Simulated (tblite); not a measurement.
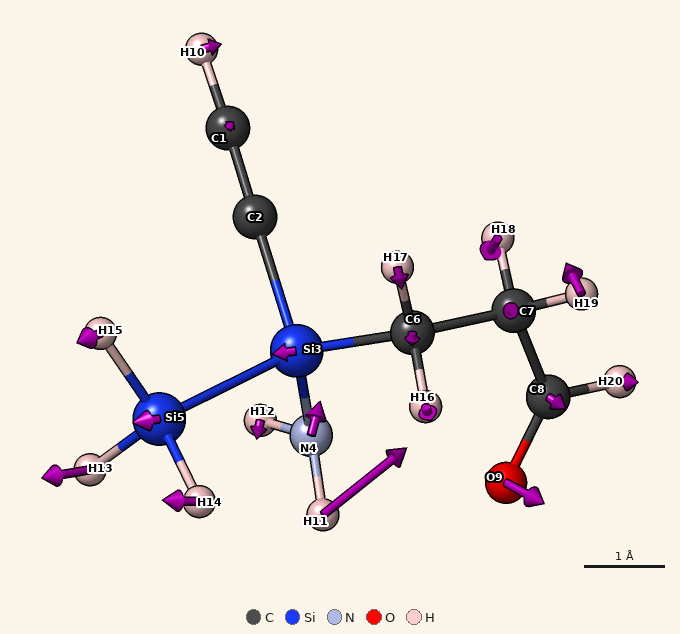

This is a relaxation of C₅H₁₁NOSi₂. The starting structure is drawn; purple arrows show the displacements, magnified 2 times. The two geometries are superimposed by the best rigid fit.

A ball-and-stick model, seen at a tilt.

Computed with GFN2-xTB geometry optimisation, gas phase (tblite 0.8.0). 

Which element moves most?

Answer. Hydrogen: up to 0.72 Å, against 0.35 Å for oxygen.

Describe the change and its energy.

Answer. The energy falls by 13.6 kcal/mol in 82 geometry steps. The largest move after the best rigid fit is that of H11, 0.72 Å. Largest moves by element: H 0.72 Å, O 0.35 Å, N 0.24 Å, Si 0.19 Å, C 0.15 Å. Among the contacts that change: Si3–C6 1.821 → 1.916 Å, Si3–Si5 2.265 → 2.321 Å, C6–H17 1.130 → 1.091 Å, Si3–N4 1.766 → 1.729 Å. Bond angles that change, for instance: N4–Si3–Si5 105.7° → 117.8°, N4–Si3–C6 117.5° → 107.7°, H14–Si5–H15 113.5° → 106.7°. Among other motions, groups turn about Si3–N4 by about 30°.

Time and hardware: the GFN2-xTB geometry optimisation behind this (20 atoms in its input) needed 1.4 s of wall time on one thread of Arm Neoverse N1, with a peak memory of 0.18 GiB. The host was shared, so the time is rough.
